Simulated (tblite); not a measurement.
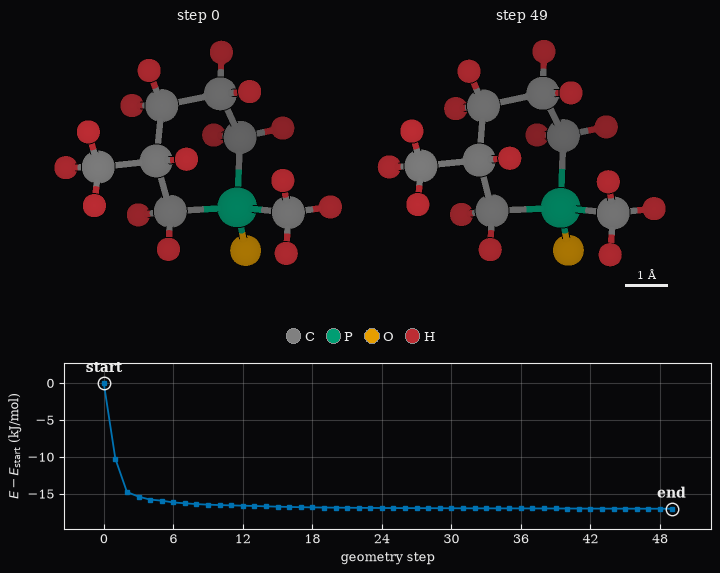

First and last geometry of a relaxation of C₇H₁₅OP, with the history of the run. The picture is a ball-and-stick view, seen at a tilt.

All numbers below come from GFN2-xTB geometry optimisation, gas phase in tblite. 

Q: Read the history and describe the run.

A: It converged. After 49 geometry steps the energy has fallen by 17.0 kJ/mol. The largest move after the best rigid fit is that of an H atom, 0.096 Å. By element the largest moves are H 0.096 Å, C 0.053 Å, P 0.025 Å, O 0.011 Å. Among the contacts that change: C–P 1.782 → 1.833 Å, O–P 1.502 → 1.469 Å, C–H 1.112 → 1.095 Å, C–H 1.099 → 1.085 Å. Among the angles between lasting bonds that change: P–C–H 110.5° → 107.3°, P–C–H 110.4° → 107.4°, H–C–H 107.1° → 110.0°. The run took 0.44 s on 1 thread of Arm Neoverse V1 (shared host).

```tsv
step	E − E(0), kJ/mol
0	0.00
1	-10.26
2	-14.76
3	-15.39
4	-15.79
5	-15.93
6	-16.17
7	-16.29
8	-16.40
9	-16.47
10	-16.53
12	-16.61
14	-16.70
16	-16.78
18	-16.84
20	-16.88
22	-16.91
24	-16.93
26	-16.94
28	-16.95
31	-16.97
33	-16.97
35	-16.98
37	-16.99
39	-16.99
41	-17.00
43	-17.01
45	-17.02
47	-17.02
49	-17.03
```
